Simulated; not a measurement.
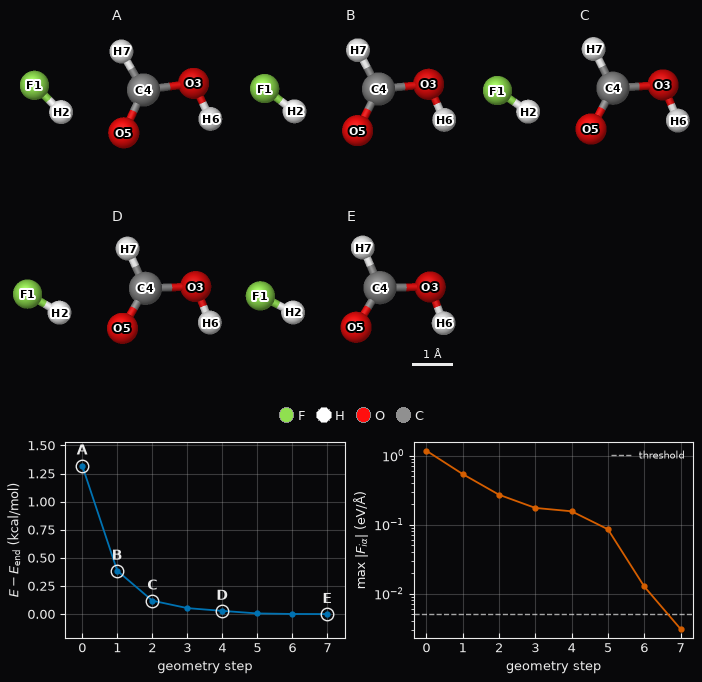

Frames of a relaxation of CH₃FO₂, marked on the history of the run. A ball-and-stick model, seen at a tilt.

Level of theory: RKS PBE0-D4/def2-TZVP.

The input:
```yaml
crystal:
  periodic: [false, false, false]
  atoms:
    - {symbol: F, position_ang: [0.255927, 0.072768, -2.416296]}
    - {symbol: H, position_ang: [-0.394588, -0.105864, -1.741029]}
    - {symbol: O, position_ang: [0.323474, 0.086180, 1.762895]}
    - {symbol: C, position_ang: [0.156113, 0.042409, 0.441520]}
    - {symbol: O, position_ang: [-0.893518, -0.244223, -0.113851]}
    - {symbol: H, position_ang: [-0.541427, -0.151362, 2.170053]}
    - {symbol: H, position_ang: [1.093919, 0.299992, -0.103193]}
basis:
  gaussian: {orbitals: def2-TZVP}
hamiltonian: {xc: pbe0, dispersion: d4}
relax: {f_tol: 0.005, max_steps: 200}
```

Run as
```bash
dft run in.yaml --threads 4 --pin off --events-out ev --progress --plain --max-ram 9574MiB
```

Q: What happens along the run?

A: Over 7 geometry steps the energy falls by 1.32 kcal/mol. The largest force component goes from 1.2 to 0.0031 eV/Å. The largest move after the best rigid fit is that of F1, 0.33 Å. Largest moves by element: F 0.33 Å, H 0.23 Å, O 0.17 Å, C 0.11 Å. Among the contacts that change: C4–H7 1.115 → 1.096 Å, C4–O5 1.222 → 1.204 Å, O3–H6 0.985 → 0.970 Å, F1–H2 0.954 → 0.942 Å. From step 0 to 1: F1 moves most (0.13 Å), energy −0.94 kcal/mol. From step 1 to 2: F1 moves most (0.06 Å), energy −0.27 kcal/mol. From step 2 to 4: F1 moves most (0.08 Å), energy −0.09 kcal/mol. From step 4 to 7: F1 moves most (0.06 Å), energy −0.03 kcal/mol.

```
step  E − E(0), kcal/mol  largest force component, eV/Å
   0                0.00                         1.1767
   1               -0.94                         0.5399
   2               -1.20                         0.2710
   3               -1.27                         0.1745
   4               -1.29                         0.1559
   5               -1.32                         0.0855
   6               -1.32                         0.0127
   7               -1.32                         0.0031
```

The PBE0-D4/def2-TZVP relaxation behind this (7 atoms in its input) took 9.5 s of wall time on 4 threads of Intel Xeon Platinum 8488C. The host was shared with other jobs. The program was a development build.
